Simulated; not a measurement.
# Single-point calculation of Au

- system: Au (Fm-3m, 2 atoms in the cell)
- method: DFT, PBE, plane waves, PAW, Ueff = 2 eV on Au d, spin-polarised

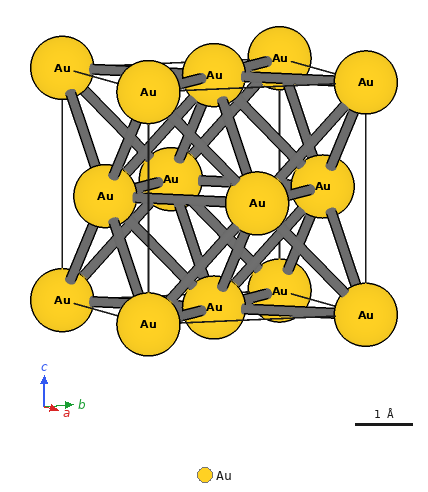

Fig. 1: The input geometry (ball-and-stick view of the cell 2 times as large as that of the calculation, set on its symmetry axes, seen slightly off an axis). Near neighbours in the crystal (not all of them lie inside the picture): Au has 12 Au at 2.94 Å.

## Input file
```yaml
crystal:
  lattice:
    - [-2.0789639816, 2.0789639816, 0.0]
    - [0.0, 0.0, 4.1579279633]
    - [2.0789639816, 2.0789639816, 0.0]
  atoms:
    - { symbol: Au, position: [0.0, 0.0, 0.0], spin: 0.5 }
    - { symbol: Au, position: [0.5, 0.5, 0.5], spin: 4.0 }
kpoints:
  mp_grid: { grid: [12, 9, 12] }
scf:
  occupations: { method: fermi_dirac, width: 0.05 }
hamiltonian:
  xc: pbe
  pseudopotentials: { kind: paw }
  hubbard: { sites: [{ species: Au, l: d, u_eff: 2.0 }], double_counting: amf }
output:
  forces: true
  stress: true
  eigenvalues: true
  write_density: true
  write_potential: true
  elf: true
  volumetric_format: npy
magnetization:
  spin_polarized: true
```

Run as:
```bash
dft run input.yaml --threads 1 --pin off --max-ram 3584MiB --backend cpu --events-out ev --progress --plain --runs-dir out
```

## Output
```
Au: projections on atomic orbitals take those of the free atom [Kr 4d10 4f14] 5s2 5p6 5d10 6s1, of charge +0.00 (hamiltonian.pseudopotentials.projection_atoms); the dataset's partial waves leave at most 9.9e-5 of an orbital's norm unspanned inside its sphere
Engine: dft, x86_64-unknown-linux-gnu
Pseudopotentials: kind: paw
Pseudopotential: Au, paw, valence charge 19, recommended cutoff 420 eV (normal), Au.paw
Functional definition: PBE
  parameter kappa = 0.804
  parameter beta = 0.06672455060314922
  exchange = pbe_x(kappa = kappa, mu = beta*pi^2/3)
  correlation = pbe_c(beta = beta)
Crystal: 2 atoms, lattice volume = 35.942 Å³
Basis set: ecut = 420 eV, 681 PW (Γ), exchange–correlation on 40×60×40 points (8 copies of the dense FFT grid, shifted against one another)
Bands: 26, of which v1, the nominal top of the filled ones, is band 19 counted from 1 (18 counted from 0)
Symmetry: 16 space group operations
Space group: P4/mmm (ITA 123), of the structure as read, at distance tolerance 3.3e-5 Å
Magnetic group: BNS 123.339 (UNI 999), of the structure as read, at distance tolerance 3.3e-5 Å
k-points: 140 of 1296
Non-local potential: Au, projectors of the file, l = 0: 3, l = 1: 2, l = 2: 2, l = 3: 1
PAW form: soft (Blöchl's): semilocal exchange-correlation on the pseudo side does not see the compensation charge
PAW one-centre angular grid: Au, 590 points (default); XC on 64 Gauss nodes
Initial density: superposition of atomic densities (chi_scale 0.1, normalization cell)
Starting moments: Σ|m| = 4.5 μB on 2 of 2 sites
Initial wavefunctions: pseudopotential atomic-orbital guess
Functional: x = pbe(κ = 0.804, μ = 0.2195149727645171), c = pbe(β = 0.06672455060314922)
SCF iter   1: F=—  HF=-26297.098653 eV  |F-HF|=—  |Δ(HF+E_count)|=         —  Δρ=1.79e-1 (↑1.79e-1 ↓1.35e-1)  dr2=1.88e0  dr2_m=7.90e0  M=0.313 μB ∫|m|=0.435 μB  β_m=0.30  ethr=3.10e-3  ⟨swp⟩=5.5  Hψ=28540  notcnv=0
preconditioner: auto → Kerker (q_TF=auto, 2.754 Å⁻¹)  [metal: Δε(μ)=0.013 eV  Ē_g=13.251 eV  σ=0.050 eV  W_gap=0.07  n_scr=14 (ndim 8)  ℏωp=29.1 eV  f_vac=0.000  D(μ)=0.70/eV (n_scr^D=2)]
spin=Collinear: Kerker preconditioning applied to the charge; magnetization (m = ρ↑ − ρ↓) channel mixes plain (no charge-response kernel on spin).
SCF iter   2: F=—  HF=-26297.767905 eV  |F-HF|=—  |Δ(HF+E_count)|=   6.69e-1  Δρ=1.27e-1 (↑1.27e-1 ↓1.01e-1)  dr2=7.79e-1  dr2_m=4.19e0  M=0.228 μB ∫|m|=0.317 μB  β_m=0.30  ethr=3.10e-3  ⟨swp⟩=2.0  Hψ=10718  notcnv=0  defer=408
SCF iter   3: F=—  HF=-26298.059342 eV  |F-HF|=—  |Δ(HF+E_count)|=   2.91e-1  Δρ=8.34e-2 (↑8.10e-2 ↓8.34e-2)  dr2=2.92e-2  dr2_m=2.21e0  M=0.194 μB ∫|m|=0.230 μB  β_m=0.30  ethr=2.05e-3  ⟨swp⟩=2.0  Hψ=10858  notcnv=0  defer=570
SCF iter   4: F=—  HF=-26298.336612 eV  |F-HF|=—  |Δ(HF+E_count)|=   2.77e-1  Δρ=6.10e-2 (↑5.81e-2 ↓6.10e-2)  dr2=8.83e-3  dr2_m=1.16e0  M=0.164 μB ∫|m|=0.184 μB  β_m=0.30  ethr=7.70e-5  ⟨swp⟩=2.3  Hψ=15592  notcnv=0  defer=587
SCF iter   5: F=—  HF=-26298.484045 eV  |F-HF|=—  |Δ(HF+E_count)|=   1.47e-1  Δρ=4.34e-2 (↑4.34e-2 ↓4.33e-2)  dr2=4.88e-4  dr2_m=6.18e-1  M=0.130 μB ∫|m|=0.143 μB  β_m=0.30  ethr=2.32e-5  ⟨swp⟩=2.0  Hψ=13066  notcnv=0  defer=587
SCF iter   6: F=—  HF=-26298.560274 eV  |F-HF|=—  |Δ(HF+E_count)|=   7.62e-2  Δρ=3.19e-2 (↑3.15e-2 ↓3.19e-2)  dr2=3.41e-4  dr2_m=3.31e-1  M=0.098 μB ∫|m|=0.108 μB  β_m=0.30  ethr=1.28e-6  ⟨swp⟩=2.1  Hψ=11014  notcnv=0  defer=587
SCF iter   7: F=—  HF=-26298.601348 eV  |F-HF|=—  |Δ(HF+E_count)|=   4.11e-2  Δρ=2.33e-2 (↑2.31e-2 ↓2.33e-2)  dr2=8.19e-5  dr2_m=1.78e-1  M=0.073 μB ∫|m|=0.081 μB  β_m=0.30  ethr=8.98e-7  ⟨swp⟩=2.0  Hψ=10815  notcnv=0  defer=589
Mixer restart at iter 7: flushing history
spin-set hold released at iteration 7 (site moments contracting): the magnetisation degrees of freedom join the quasi-Newton model from the next iteration; the mixer history was flushed
SCF iter   8: F=—  HF=-26298.623457 eV  |F-HF|=—  |Δ(HF+E_count)|=   2.21e-2  Δρ=1.71e-2 (↑1.70e-2 ↓1.71e-2)  dr2=8.18e-5  dr2_m=9.55e-2  M=0.054 μB ∫|m|=0.061 μB  β_m=0.65  ethr=2.16e-7  ⟨swp⟩=2.0  Hψ=12033  notcnv=0  defer=589
SCF iter   9: F=—  HF=-26298.649507 eV  |F-HF|=—  |Δ(HF+E_count)|=   2.60e-2  Δρ=2.66e-4 (↑2.66e-4 ↓2.30e-4)  dr2=1.45e-5  dr2_m=1.64e-5  M=0.000 μB ∫|m|=0.003 μB  β_m=0.82  ethr=2.15e-7  ⟨swp⟩=3.0  Hψ=14973  notcnv=0  defer=588
SCF iter  10: F=—  HF=-26298.649525 eV  |F-HF|=—  |Δ(HF+E_count)|=   1.84e-5  Δρ=8.17e-5 (↑7.15e-5 ↓8.17e-5)  dr2=2.97e-6  dr2_m=1.63e-6  M=-0.000 μB ∫|m|=0.001 μB  β_m=0.88  ethr=3.81e-8  ⟨swp⟩=2.2  Hψ=12370  notcnv=0  defer=588
SCF iter  11: F=—  HF=-26298.649527 eV  |F-HF|=—  |Δ(HF+E_count)|=   2.02e-6  Δρ=3.16e-5 (↑3.16e-5 ↓2.01e-5)  dr2=4.97e-7  dr2_m=1.07e-7  M=-0.000 μB ∫|m|=0.000 μB  β_m=0.88  ethr=7.82e-9  ⟨swp⟩=2.1  Hψ=10539  notcnv=0  defer=588
iter 12 did not close the SCF: its close was put off for a magnetic moment that had not settled (scf_convergence_deferred on its scf_iter line)
SCF iter  12: F=-26298.649527 eV  HF=-26298.649527 eV  |F-HF|=3.93e-8  |Δ(HF+E_count)|=   1.25e-7  Δρ=5.66e-6 (↑5.66e-6 ↓4.30e-6)  dr2=6.81e-8  dr2_m=2.01e-9  M=-0.000 μB ∫|m|=0.000 μB  β_m=0.94  ethr=2.63e-10  ⟨swp⟩=10.2  Hψ=46824  notcnv=0
iter 13 did not close the SCF: its close was put off for a magnetic moment that had not settled (scf_convergence_deferred on its scf_iter line)
SCF iter  13: F=-26298.649527 eV  HF=-26298.649527 eV  |F-HF|=2.56e-9  |Δ(HF+E_count)|=   7.61e-9  Δρ=1.62e-6 (↑1.44e-6 ↓1.62e-6)  dr2=4.85e-9  dr2_m=1.16e-10  M=0.000 μB ∫|m|=0.000 μB  β_m=0.95  ethr=1.79e-10  ⟨swp⟩=4.9  Hψ=34928  notcnv=0
iter 14 did not close the SCF: its close was put off for a magnetic moment that had not settled (scf_convergence_deferred on its scf_iter line)
SCF iter  14: F=-26298.649527 eV  HF=-26298.649527 eV  |F-HF|=1.13e-10  |Δ(HF+E_count)|=   1.01e-9  Δρ=6.54e-7 (↑4.22e-7 ↓6.54e-7)  dr2=4.58e-10  dr2_m=4.75e-11  M=0.000 μB ∫|m|=0.000 μB  β_m=0.98  ethr=1.28e-11  ⟨swp⟩=4.0  Hψ=33916  notcnv=0
SCF iter  15: F=-26298.649527 eV  HF=-26298.649527 eV  |F-HF|=7.28e-12  |Δ(HF+E_count)|=  3.27e-11  Δρ=1.23e-7 (↑1.21e-7 ↓1.23e-7)  dr2=2.43e-11  dr2_m=4.94e-13  M=0.000 μB ∫|m|=0.000 μB  ethr=1.20e-12  ⟨swp⟩=3.8  Hψ=29745  notcnv=0
SCF 1 converged in 15 iterations: F = -26298.649527 eV  dr2 = 2.43e-11
  greatest PAW one-centre occupation: 1.000 electrons in one spin orbital (limit 2), on the Au atom at site 1 (counted from 0), in its partial waves of l = 0
```

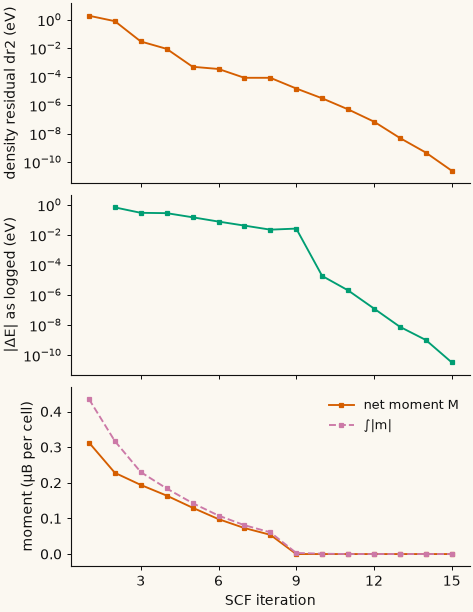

Fig. 2: Convergence of the self-consistent field: density residual dr2, size of the energy change and magnetic moment against the SCF iteration. The residual falls at every step. The net moment goes from 0.3 to 0.0 μB per cell, and ∫|m| falls to zero.

```
WARN: the starting moments were not kept: the SCF closed with an absolute magnetisation of 3.7e-7 μB, where they sum to 4.5 μB in size (2 sites). That is at most 0.1 of that sum. Measured as dr2_m measures the in/out step, that magnetisation stands 1.6e-14 eV from none, at or under the dr2_threshold of 1.0e-7 eV: it is no larger than a step whose dr2_m would equal this threshold. The system may hold no moment; this SCF shows only that its start led to no more than that. To try another start: raise the starting moments (crystal.atoms[].spin, magnetization.per_species, magnetization.initial_magnetization, or on a non-collinear deck that types none of these the spinor_matrix: blocks that start its atoms; where the total moment is fixed, keep their sum and leave initial_magnetization as it is; typed ones take the place of any that the run laid by itself, positive ones on a crystal's lanthanoids without a Hubbard term where scf.initial_density.shell_occupations: [] is typed) or, if the notice of its spin-set hold's release reads "site moments contracting" or "site moments show no strong build", lengthen the hold (scf.mixing.spin_hold: { on: { confirm: 4 } }). Each may lead to a state that holds a moment. A second SCF, from the converged charge density, with the starting moments and any scf.initial_density.shell_occupations laid on it anew, would have followed, and was not run: the deck does not ask for one (magnetization.retry_lost_moments is false, the default). To let it run, set magnetization.retry_lost_moments: true and run the deck again, where that key's refused combinations let it; where memory then withholds it, that run's warning says so.
SCF converged after 15 iterations
Magnetization: 0.0000 μB (19.0000 up, 19.0000 down)
Absolute magnetization: 0.0000 μB (∫|ρ↑−ρ↓|, with the PAW one-centre terms)
Spin contamination: 0.0000 ħ² per cell (⟨S²⟩ above its minimum at these occupations)
Per-site moments (μB) at R_I (Å): [(1.0589209627200136e-7, 1.2127908616163543), (6.610734566069934e-8, 1.2127908616163543)]
Free energy (F): -26298.649527 eV
Harris-Foulkes:  -26298.649527 eV  (|F-HF|=7.28e-12)
Internal energy: -26298.641333 eV  (E = F + TS)
E sigma→0 (E₀):  -26298.645430 eV
Entropy (-TS):   -0.008194 eV (-4.097 meV/atom)
Fermi energy:    19.203713 eV
--- Per-component energies (eV) ---
  E_band       = -459.390124
  E_kinetic    = 1208.197287
  E_local      = -3565.860023  (includes V_loc(G=0)·N_el)
  E_nonlocal   = 148.751363
  E_hartree    = 1511.111416
  E_xc         = -455.316558
  E_vxc        = -549.508765  (∫ρ·V_xc dr)
  E_hubbard    = -0.001286  (on-site DFT+U / exact-exchange correction)
  E_vhub       = -0.002573  (the Hubbard potential's part of the band-sum identity)
  E_paw        = -19413.498130  (= ΣΔE_a)
  E_vpaw       = -723.192949  (= ΣTr[D̂ρ^β])
  E_aug_tail   = 0.002771  (compensation charges beyond the density's cutoff)
  E_ewald      = -5732.028173
  E_smearing   = -0.008194  (= −TS)
  E_closure    = 0.000000  (closes the sum)
  Σ components = -26298.649527   (vs F -26298.649527, Δ=0.00e0)
DFT+U double counting: amf (around mean field; hamiltonian.hubbard.double_counting)
--- Forces (eV/Å), atoms counted from 1 ---
  atom   1  Au    -0.00000000    -0.00000000     0.00000000
  atom   2  Au     0.00000000     0.00000000     0.00000000
  max |Σ_I F_I| component: 4.73e-30 eV/Å
--- Stress (GPa, compression-positive) ---
        0.315622       0.000000      -0.000000
        0.000000       0.315622       0.000000
        0.000000       0.000000      -0.542518
  P = ⅓ Tr σ = 0.0296 GPa (0.296 kbar)
--- Band table (eV; the first three rows and the last of 280) ---
  k-point 0 ↑: bands = ["-86.0488", "-86.0370", "-37.5864", "-37.4831", "-37.4831", "-37.4181", "-37.4144", "-37.4144", "9.8925", "12.5997", "12.9207", "14.8090", "14.8090", "14.8098", "16.1588", "16.1627", "17.2186", "17.5853", "17.5853", "20.3646", "24.5803", "29.0658", "29.0658", "33.7440", "35.8201", "37.4402"]
  k-point 1 ↑: bands = ["-86.0484", "-86.0370", "-37.5831", "-37.4882", "-37.4815", "-37.4219", "-37.4204", "-37.4151", "10.0469", "12.6953", "13.0076", "14.7543", "14.8553", "14.8741", "16.1108", "16.1659", "17.1056", "17.1545", "17.5383", "20.9539", "24.4272", "28.4281", "29.3639", "33.9096", "36.3394", "36.5508"]
  k-point 2 ↑: bands = ["-86.0473", "-86.0371", "-37.5733", "-37.5017", "-37.4768", "-37.4424", "-37.4274", "-37.4173", "10.4949", "12.9148", "13.2987", "14.6117", "14.9913", "15.0244", "15.9746", "16.2268", "16.3658", "16.8110", "17.4003", "22.2164", "23.9025", "27.2300", "30.2096", "34.2412", "34.8367", "36.6168"]
  k-point 139 ↓: bands = ["-86.0370", "-86.0370", "-37.5417", "-37.5417", "-37.5244", "-37.5244", "-37.4875", "-37.4875", "13.5827", "13.5827", "14.0892", "14.0892", "14.7308", "14.7308", "16.0871", "16.0871", "17.5874", "17.5874", "23.6840", "23.6840", "24.6709", "24.6709", "25.9995", "25.9995", "28.3284", "28.3284"]
Occupation matrices written to [file]
```

## File rho_z.tsv
```
# z_ang	rho[e/angstrom^3]	rho_spin[e/angstrom^3]
# format = dft-planar-average/11
# lattice	-2.078963982	2.078963982	0.000000000
# lattice	0.000000000	0.000000000	4.157927963
# lattice	2.078963982	2.078963982	0.000000000
# sites	2
# site	79	0.000000000	0.000000000	0.000000000
# site	79	0.000000000	2.078963982	2.078963982
0.000000	1.451732e0	5.905953e-8
0.147005	1.377086e0	6.885854e-8
0.294010	1.183799e0	8.063877e-8
0.441015	9.417287e-1	7.219974e-8
0.588020	7.334908e-1	5.022599e-8
0.735025	6.486805e-1	3.342041e-8
0.882030	7.334909e-1	2.719243e-8
1.029035	9.417288e-1	2.602665e-8
1.176040	1.183799e0	2.426251e-8
1.323045	1.377087e0	1.989888e-8
1.470050	1.451732e0	1.710951e-8
1.617054	1.377087e0	1.989888e-8
1.764059	1.183799e0	2.426251e-8
1.911064	9.417288e-1	2.602665e-8
2.058069	7.334909e-1	2.719243e-8
2.205074	6.486805e-1	3.342041e-8
2.352079	7.334908e-1	5.022599e-8
2.499084	9.417287e-1	7.219974e-8
2.646089	1.183799e0	8.063877e-8
2.793094	1.377086e0	6.885854e-8
```

## File v_z.tsv
```
# z_ang	v_es[eV]	v_tot_up[eV]	v_tot_dn[eV]
# format = dft-planar-average/11
# xc	pbe
# density_cutoff_ev	1680
# datasets	Au=:simpson_from_first_knot:soft
# lattice	-2.078963982	2.078963982	0.000000000
# lattice	0.000000000	0.000000000	4.157927963
# lattice	2.078963982	2.078963982	0.000000000
# sites	2
# site	79	0.000000000	0.000000000	0.000000000
# site	79	0.000000000	2.078963982	2.078963982
0.000000	1.017734e1	-2.821176e0	-2.821174e0
0.147005	1.034731e1	-2.531353e0	-2.531352e0
0.294010	1.085434e1	-1.810084e0	-1.810083e0
0.441015	1.164029e1	-8.298689e-1	-8.298681e-1
0.588020	1.235740e1	4.055503e-2	4.055551e-2
0.735025	1.262505e1	3.616483e-1	3.616485e-1
0.882030	1.235740e1	4.055594e-2	4.055599e-2
1.029035	1.164030e1	-8.298674e-1	-8.298674e-1
1.176040	1.085435e1	-1.810082e0	-1.810082e0
1.323045	1.034732e1	-2.531351e0	-2.531350e0
1.470050	1.017734e1	-2.821174e0	-2.821173e0
1.617054	1.034732e1	-2.531351e0	-2.531350e0
1.764059	1.085435e1	-1.810082e0	-1.810082e0
1.911064	1.164030e1	-8.298674e-1	-8.298674e-1
2.058069	1.235740e1	4.055594e-2	4.055599e-2
2.205074	1.262505e1	3.616483e-1	3.616485e-1
2.352079	1.235740e1	4.055503e-2	4.055551e-2
2.499084	1.164029e1	-8.298689e-1	-8.298681e-1
2.646089	1.085434e1	-1.810084e0	-1.810083e0
2.793094	1.034731e1	-2.531353e0	-2.531352e0
```

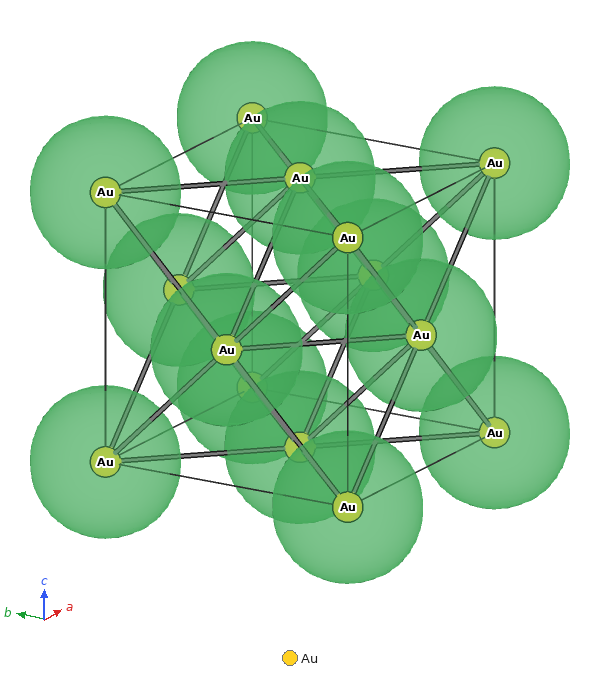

Fig. 3: Isosurface of the valence charge density (pseudo) at 0.5 e/Å³ (green), seen at an oblique angle. Sticks mark near contacts. The outline is the cell set on symmetry axes. At this value the density breaks into separate islands; it holds about 85 % of the electrons treated as valence (semicore included). It is pinched off along the Au–Au (2.94 Å) contacts. On the grid the lowest density along these lines, outside the cores, is 0.25 e/Å³ (Au–Au, 2.94 Å). The fields are those of the smooth PAW valence density.

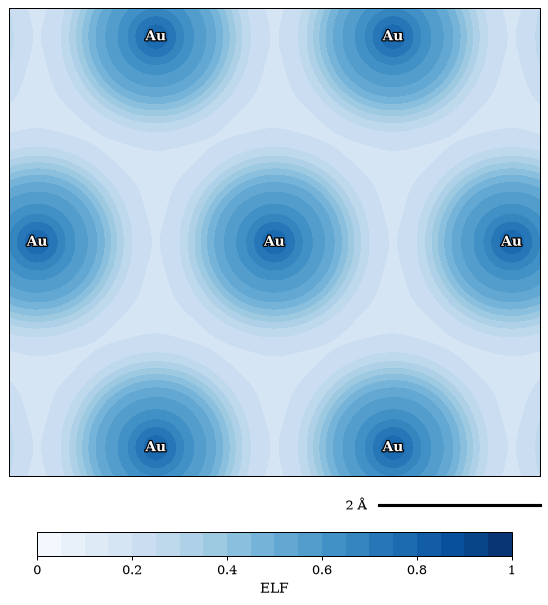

Fig. 4: Electron localisation function on the (111) plane of the conventional cell. Au–Au (2.94 Å): the ELF is about 0.20 at the midpoint (no shared electron pair). The strong features right at Au lie inside the PAW spheres (semicore, d or f shells) and say nothing about bonding.

## Results in brief

- outcome: converged
- space group (tolerance 0.01 Å): Fm-3m (225)
- electrons treated: 38
- free energy: −26298.6495 eV
- Fermi energy: 19.204 eV
- net moment of the cell: 0.00 μB
- integrated absolute moment: 0.00 μB
- pressure: 0.03 GPa
- largest force (length of the vector): under 0.001 eV/Å
- hardware: 1 thread of Intel Xeon (Sapphire Rapids), 64 GiB of memory available, shared host
- wall time: 20 s
- peak memory: 0.53 GiB

## Remarks

Settings chosen away from the usual ones: hamiltonian.hubbard = {"sites": [{"species": "Au", "l": "d", "u_eff": 2.0}], "double_counting": "amf"}, magnetization = {"spin_polarized": true}. The program warns: some starting moments were not kept. Spin–orbit coupling is left out, which matters for Au.
